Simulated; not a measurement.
# GW calculation of NaF

- system: NaF (F-43m, 2 atoms in the cell)
- method: G0W0 on PBE, plane waves, PAW, no spin polarisation

The structure was built on a prototype by a generator. The geometry comes from this level: r2SCAN (a point of a series of strains). It belongs to a series of runs on one base structure; here: hydrostatic strain -4.0%. Figures and captions count atoms from 1; the log counts them from 0 in places.

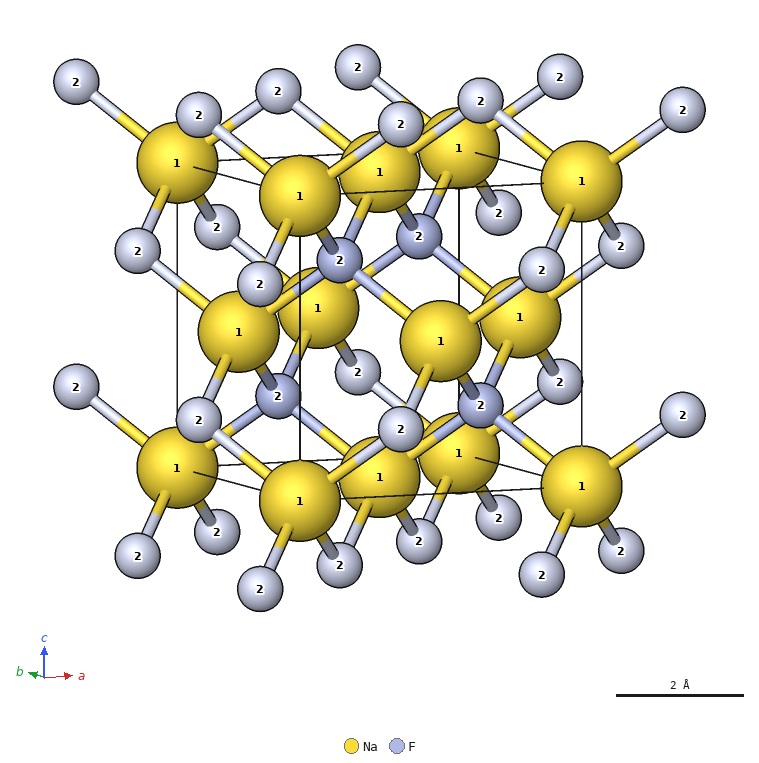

Figure 1. The structure as given in the input (ball-and-stick view of the cell 4 times as large as that of the calculation, set on its symmetry axes, seen slightly off an axis; neighbours outside the cell are drawn fainter; atoms are numbered from 1 in the order of the input).

The input:
```yaml
crystal:
  lattice:
    - [0.0, 2.4300108974, 2.4300108974]
    - [2.4300108974, 0.0, 2.4300108974]
    - [2.4300108974, 2.4300108974, 0.0]
  atoms:
    - { symbol: Na, position: [0.0, 0.0, 0.0] }
    - { symbol: F, position: [0.25, 0.25, 0.25] }
kpoints:
  mp_grid: { grid: [6, 6, 6] }
hamiltonian:
  xc: pbe
scf:
  occupations: { method: fixed }
gw:
  n_empty_bands: 119
  ecut_chi: 150
  qp_bands: [v2, c2]
  qp_kpoints: band_edges
  screening: { model: contour_deformation }
```

Run on 2 threads of an x86-64 CPU, shared host.

Launch command:
```bash
dft run input.yaml --threads 2 --pin off --max-ram 2211MiB --backend cpu --events-out ev --progress --plain --runs-dir out
```

Log:
```
Engine: dft, x86_64-unknown-linux-gnu
Pseudopotentials: kind: paw
Pseudopotential: Na, paw, valence charge 9, recommended cutoff 420 eV (normal), Na.paw
Pseudopotential: F, paw, valence charge 7, recommended cutoff 420 eV (normal), F.paw
Functional definition: PBE
  parameter kappa = 0.804
  parameter beta = 0.06672455060314922
  exchange = pbe_x(kappa = kappa, mu = beta*pi^2/3)
  correlation = pbe_c(beta = beta)
Crystal: 2 atoms, lattice volume = 28.698 Å³
Basis set: ecut = 420 eV, 537 PW (Γ)
Bands: 12, of which v1, the nominal top of the filled ones, is band 8 counted from 1 (7 counted from 0)
Symmetry: 24 space group operations
Space group: F-43m (ITA 216), of the structure as read, at distance tolerance 3.1e-5 Å
k-points: 16 of 216 (time reversal used)
Non-local potential: Na, projectors of the file, l = 0: 3, l = 1: 2, l = 2: 1
Non-local potential: F, projectors of the file, l = 0: 2, l = 1: 2, l = 2: 1
PAW form: soft (Blöchl's): semilocal exchange-correlation on the pseudo side does not see the compensation charge
PAW one-centre angular grid: Na, 110 points (default); XC on 64 Gauss nodes
PAW one-centre angular grid: F, 110 points (default); XC on 64 Gauss nodes
Initial density: superposition of atomic densities (neutral atoms: chi_scale 0, normalization atom), corrected by the library's trained network
Initial wavefunctions: pseudopotential atomic-orbital guess
Functional: x = pbe(κ = 0.804, μ = 0.2195149727645171), c = pbe(β = 0.06672455060314922)
SCF iter   1: F=—  HF=-2297.135802 eV  |F-HF|=—  |Δ(HF+E_count)|=         —  Δρ=1.01e-3  dr2=1.70e-4  ethr=1.77e-3  ⟨swp⟩=4.3  Hψ=942  notcnv=0  defer=30
preconditioner: auto → none  [insulator: Δε(μ)=6.034 eV  Ē_g=25.383 eV  n_scr=8 (ndim 8)  ℏωp=25.9 eV  f_vac=0.293  ε∞_Penn≈2.0]
SCF iter   2: F=—  HF=-2297.135333 eV  |F-HF|=—  |Δ(HF+E_count)|=   4.70e-4  Δρ=4.81e-4  dr2=2.82e-5  ethr=1.06e-6  ⟨swp⟩=2.2  Hψ=492  notcnv=0  defer=30
SCF iter   3: F=—  HF=-2297.135355 eV  |F-HF|=—  |Δ(HF+E_count)|=   2.25e-5  Δρ=1.91e-4  dr2=3.23e-6  ethr=1.76e-7  ⟨swp⟩=2.0  Hψ=246  notcnv=0  defer=22
SCF iter   4: F=—  HF=-2297.135383 eV  |F-HF|=—  |Δ(HF+E_count)|=   2.81e-5  Δρ=1.12e-4  dr2=1.76e-6  ethr=2.02e-8  ⟨swp⟩=2.0  Hψ=354  notcnv=0  defer=30
SCF iter   5: F=—  HF=-2297.135383 eV  |F-HF|=—  |Δ(HF+E_count)|=   6.04e-7  Δρ=4.11e-5  dr2=2.55e-7  ethr=1.10e-8  ⟨swp⟩=2.6  Hψ=321  notcnv=0  defer=30
SCF iter   6: F=-2297.135382 eV  HF=-2297.135382 eV  |F-HF|=2.18e-9  |Δ(HF+E_count)|=   9.37e-8  Δρ=5.26e-6  dr2=3.51e-9  ethr=6.25e-10  ⟨swp⟩=5.0  Hψ=729  notcnv=0
SCF 1 converged in 6 iterations: F = -2297.135382 eV  dr2 = 3.51e-9
  greatest PAW one-centre occupation: 1.000 electrons in one spin orbital (limit 2), on the Na atom at site 0 (counted from 0), in its partial waves of l = 0
```

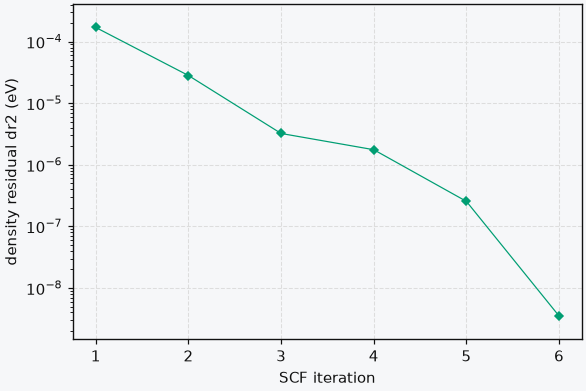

Figure 2. Convergence of the self-consistent field: density residual dr2 against the SCF iteration. The residual falls at every step.

```
NSCF: frozen V_eff on 16 k-points
G₀W₀ screening: q 1/16
G₀W₀ screening: q 2/16 (q-point 6)
G₀W₀ screening: q 3/16 (q-point 7)
G₀W₀ screening: q 4/16 (q-point 8)
G₀W₀ screening: q 5/16 (q-point 11)
G₀W₀ screening: q 6/16 (q-point 14)
G₀W₀ screening: q 7/16 (q-point 15)
G₀W₀ screening: q 8/16 (q-point 9)
G₀W₀ screening: q 9/16 (q-point 12)
G₀W₀ screening: q 10/16 (q-point 16)
G₀W₀ screening: q 11/16 (q-point 2)
G₀W₀ screening: q 12/16 (q-point 3)
G₀W₀ screening: q 13/16 (q-point 5)
G₀W₀ screening: q 14/16 (q-point 10)
G₀W₀ screening: q 15/16 (q-point 4)
G₀W₀ screening: q 16/16 (q-point 13)
G₀W₀ self-energy: k 1/16
G₀W₀ self-energy: k 2/16
G₀W₀ self-energy: k 3/16
G₀W₀ self-energy: k 4/16
G₀W₀ self-energy: k 5/16
G₀W₀ self-energy: k 6/16
G₀W₀ self-energy: k 7/16
G₀W₀ self-energy: k 8/16
G₀W₀ self-energy: k 9/16
G₀W₀ self-energy: k 10/16
G₀W₀ self-energy: k 11/16
G₀W₀ self-energy: k 12/16
G₀W₀ self-energy: k 13/16
G₀W₀ self-energy: k 14/16
G₀W₀ self-energy: k 15/16
G₀W₀ self-energy: k 16/16
NSCF: frozen V_eff on 1 k-points
NSCF: frozen V_eff on 1 k-points
SCF converged after 6 iterations
Free energy (F): -2297.135382 eV
Harris-Foulkes:  -2297.135382 eV  (|F-HF|=2.18e-9)
Internal energy: -2297.135382 eV  (E = F + TS)
E sigma→0 (E₀):  -2297.135382 eV
Fermi energy:    -0.328319 eV
--- Per-component energies (eV) ---
  E_band       = -248.573112
  E_kinetic    = 330.395530
  E_local      = -1891.735692  (includes V_loc(G=0)·N_el)
  E_nonlocal   = 189.236397
  E_hartree    = 691.822864
  E_xc         = -120.394185
  E_vxc        = -154.451918  (∫ρ·V_xc dr)
  E_paw        = -463.787402  (= ΣΔE_a)
  E_vpaw       = -105.667742  (= ΣTr[D̂ρ^β])
  E_aug_tail   = 0.002237  (compensation charges beyond the density's cutoff)
  E_ewald      = -1032.675132
  E_smearing   = -0.000000  (= −TS)
  E_closure    = 0.000000  (closes the sum)
  Σ components = -2297.135382   (vs F -2297.135382, Δ=0.00e0)
--- Band table (eV; the first three rows and the last of 16) ---
  k-point 0: bands = ["-46.8658", "-19.1683", "-18.7629", "-18.7629", "-18.7629", "-0.3283", "-0.3283", "-0.3283", "5.7302", "20.2947", "20.2947", "20.2947"]
  k-point 1: bands = ["-46.8636", "-19.4264", "-18.7675", "-18.7675", "-18.4877", "-0.6361", "-0.3362", "-0.3362", "6.5250", "17.3875", "19.4540", "19.4540"]
  k-point 2: bands = ["-46.8591", "-19.6966", "-18.7768", "-18.7768", "-18.1853", "-1.1099", "-0.3525", "-0.3525", "8.3786", "13.9147", "18.2731", "18.2731"]
  k-point 15: bands = ["-46.8539", "-19.8806", "-18.8295", "-18.8114", "-17.8997", "-1.0527", "-0.6765", "-0.5191", "10.6258", "12.4548", "15.9322", "16.3183"]
--- G₀W₀: contour deformation, 6 samples at zero and on the imaginary axis and 5 off it, 216 q-points, 119 empty bands' worth ---
  eigenvalues of the whole cell's RPA ε∞ on this k-mesh (on a slab, of 1 + 4πα/V) = 1.6830, 1.6830, 1.6830; static W/v taken at q = 0 is 0.594192
  bands read: the sum over 127 bands ends inside a degenerate multiplet in 4 slots, whose members it reads at an even weight; the widest, k=0: bands 127 to 129 (counted from 1) at 1/3 each
  gw.qp_kpoints: band_edges: 16 of 16 stored k-points solved, in 1 pass; an edge of the gap read off the rows below is read off those points alone
  `?` marks the rows in doubt; gw_qp.tsv's column doubts and the gw_qp event give each row's grounds
    ik  band        ε_KS         Σx   Σc(E_QP)       V_xc       Z   E_QP_lin       E_QP  E_QP is
     0     7     -0.3283   -31.1299     5.1165   -23.1730  0.7982    -3.2832    -3.1687  root ?
     0     8     -0.3283   -31.1299     5.1165   -23.1730  0.7982    -3.2832    -3.1687  root ?
     0     9      5.7302    -4.4726    -2.4781    -8.2252  0.9028     7.0132     7.0047  root
     0    10     20.2947    -3.4026    -3.2790    -8.5137  0.8843    22.1747    22.1268  root
     1     7     -0.3362   -31.1407     5.1210   -23.1742  0.7981    -3.2969    -3.1817  root ?
     1     8     -0.3362   -31.1407     5.1210   -23.1742  0.7981    -3.2969    -3.1817  root ?
     1     9      6.5250    -5.4149    -2.3988    -9.1721  0.8969     7.8936     7.8835  root
     1    10     17.3875    -3.5254    -3.1953    -8.3261  0.8678    19.0119    18.9929  root
     2     7     -0.3525   -31.1580     5.1291   -23.1738  0.7981    -3.3241    -3.2076  root ?
     2     8     -0.3525   -31.1580     5.1291   -23.1738  0.7981    -3.3241    -3.2076  root ?
     2     9      8.3786    -6.0406    -2.4417    -9.9998  0.8883     9.9113     9.8961  root
     2    10     13.9147    -4.2619    -2.9901    -8.8539  0.8705    15.5472    15.5167  root
     3     7     -0.3609   -31.1645     5.1327   -23.1721  0.7981    -3.3377    -3.2205  root ?
     3     8     -0.3609   -31.1645     5.1327   -23.1721  0.7981    -3.3377    -3.2205  root ?
     3     9     10.2784    -5.9985    -2.5084   -10.0835  0.8786    11.8761    11.8551  root
     3    10     11.4973    -4.6641    -2.8771    -9.1815  0.8864    13.1634    13.1376  root
     4     7     -0.3702   -31.0826     5.1181   -23.1100  0.7982    -3.3413    -3.2247  root ?
     4     8     -0.3702   -31.0826     5.1181   -23.1100  0.7982    -3.3413    -3.2247  root ?
     4     9      6.7607    -5.6228    -2.3843    -9.3877  0.8954     8.1519     8.1413  root
     4    10     17.2699    -1.5247    -3.0753    -5.8188  0.8697    18.4894    18.4886  root
     5     7     -0.4214   -30.9876     5.1168   -23.0010  0.7982    -3.4104    -3.2912  root ?
     5     8     -0.3982   -31.0691     5.1229   -23.0794  0.7982    -3.3833    -3.2649  root ?
     5     9      8.1684    -6.0502    -2.4147    -9.9583  0.8890     9.6761     9.6618  root
     5    10     14.7882    -2.8979    -2.9778    -7.2711  0.8716    16.2041    16.1835  root
     6     7     -0.5128   -30.7646     5.1042   -22.7700  0.7982    -3.5261    -3.4032  root ?
     6     8     -0.3934   -31.1090     5.1297   -23.1099  0.7982    -3.3815    -3.2628  root ?
     6     9     10.0803    -5.7094    -2.5235    -9.7762  0.8817    11.6427    11.6235  root
     6    10     12.2781    -4.3355    -2.8642    -8.7804  0.8820    13.8851    13.8587  root
     7     7     -0.5440   -30.6933     5.0993   -22.6979  0.7982    -3.5641    -3.4401  root ?
     7     8     -0.3603   -31.1680     5.1327   -23.1757  0.7981    -3.3371    -3.2199  root ?
     7     9      9.4758    -5.9631    -2.4937   -10.0139  0.8838    11.0510    11.0329  root
     7    10     13.0870    -4.0312    -2.8995    -8.4731  0.8779    14.6541    14.6293  root
     8     7     -0.4479   -30.9171     5.1112   -22.9314  0.7982    -3.4425    -3.3225  root ?
     8     8     -0.3313   -31.1867     5.1287   -23.2104  0.7981    -3.2943    -3.1788  root ?
     8     9      7.6243    -6.0155    -2.3929    -9.8711  0.8910     9.1000     9.0870  root
     8    10     15.8181    -2.9355    -3.0531    -7.3789  0.8669    17.2371    17.2085  root
     9     7     -0.4498   -30.9976     5.1212   -22.9936  0.7983    -3.4535    -3.3326  root ?
     9     8     -0.4498   -30.9976     5.1212   -22.9936  0.7983    -3.4535    -3.3326  root ?
     9     9      8.8585    -5.5852    -2.4642    -9.5216  0.8888    10.3454    10.3306  root
     9    10     13.8496    -2.4790    -2.8678    -6.6561  0.8796    15.1756    15.1589  root
    10     7     -0.5904   -30.6470     5.0973   -22.6366  0.7984    -3.6301    -3.5036  root ?
    10     8     -0.4571   -31.0075     5.1246   -22.9956  0.7983    -3.4660    -3.3445  root ?
    10     9     10.0614    -4.3254    -2.5690    -8.2707  0.8895    11.4520    11.4377  root
    10    10     12.7481    -3.9939    -2.7823    -8.2639  0.8775    14.2597    14.2359  root
    11     7     -0.8837   -29.8743     5.0409   -21.8836  0.7978    -3.9704    -3.8335  root ?
    11     8     -0.4132   -31.0891     5.1299   -23.0832  0.7982    -3.4089    -3.2892  root ?
    11     9     10.6338    -4.6591    -2.5657    -8.6446  0.8836    12.0704    12.0537  root
    11    10     12.5102    -3.9172    -2.7922    -8.1938  0.8809    14.0176    13.9945  root
    12     7     -0.4880   -30.9605     5.1225   -22.9417  0.7984    -3.5072    -3.3843  root ?
    12     8     -0.4880   -30.9605     5.1225   -22.9417  0.7984    -3.5072    -3.3843  root ?
    12     9     10.1391    -2.8605    -2.6300    -6.6958  0.8973    11.3547    11.3444  root
    12    10     12.4060    -5.3435    -2.7424    -9.7329  0.8703    14.0853    14.0530  root
    13     7     -0.6017   -30.5998     5.0970   -22.5928  0.7982    -3.6384    -3.5118  root ?
    13     8     -0.4214   -31.0361     5.1227   -23.0376  0.7983    -3.4169    -3.2972  root ?
    13     9      9.5082    -5.6397    -2.4982    -9.6509  0.8853    11.0382    11.0212  root
    13    10     13.4951    -3.0194    -2.8498    -7.2378  0.8786    14.8817    14.8637  root
    14     7     -0.7450   -30.2156     5.0727   -22.2097  0.7979    -3.8103    -3.6782  root ?
    14     8     -0.4536   -30.9707     5.1180   -22.9668  0.7984    -3.4608    -3.3395  root ?
    14     9     10.6592    -4.5859    -2.5657    -8.5595  0.8837    12.0836    12.0671  root
    14    10     12.3862    -4.3022    -2.8037    -8.6551  0.8797    13.9603    13.9354  root
    15     7     -0.6765   -30.4542     5.0909   -22.4371  0.7981    -3.7324    -3.6026  root ?
    15     8     -0.5191   -30.8149     5.1029   -22.8086  0.7988    -3.5465    -3.4225  root ?
    15     9     10.6258    -3.2208    -2.6213    -7.0906  0.8921    11.8864    11.8744  root
    15    10     12.4548    -4.9417    -2.7376    -9.2784  0.8728    14.0821    14.0538  root
```

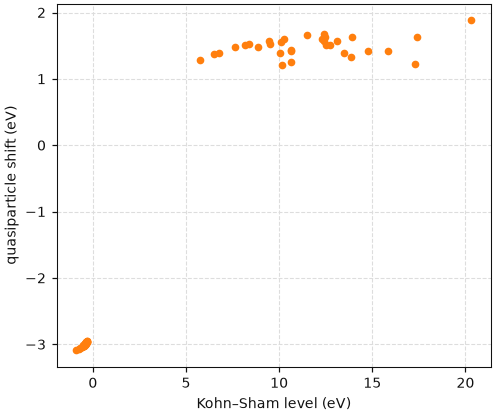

Figure 3. Quasiparticle corrections (linearised) against the Kohn–Sham levels, for the bands and k-points computed. On this mesh the gap goes from 6.06 to 10.17 eV.

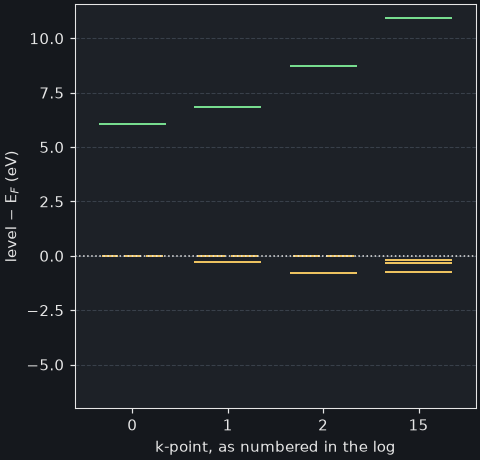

Figure 4. Kohn–Sham levels near the Fermi level (dotted) at the few k-points that the log prints; levels within 0.02 eV of each other stand side by side. Among these points the highest filled and lowest empty levels are 6.06 eV apart, which is the gap on the mesh.

Summary:

- outcome: converged
- space group (tolerance 0.01 Å): F-43m (216)
- electrons treated: 16
- free energy: −2297.1354 eV
- Fermi energy: −0.328 eV
- gap on the k-point mesh: 6.06 eV
- quasiparticle gap on the mesh: 10.17 eV
- wall time: 56 s (CPU time 1.7 min)
- peak memory: 0.41 GiB

Notes:

The GW levels are not extrapolated in basis or mesh.
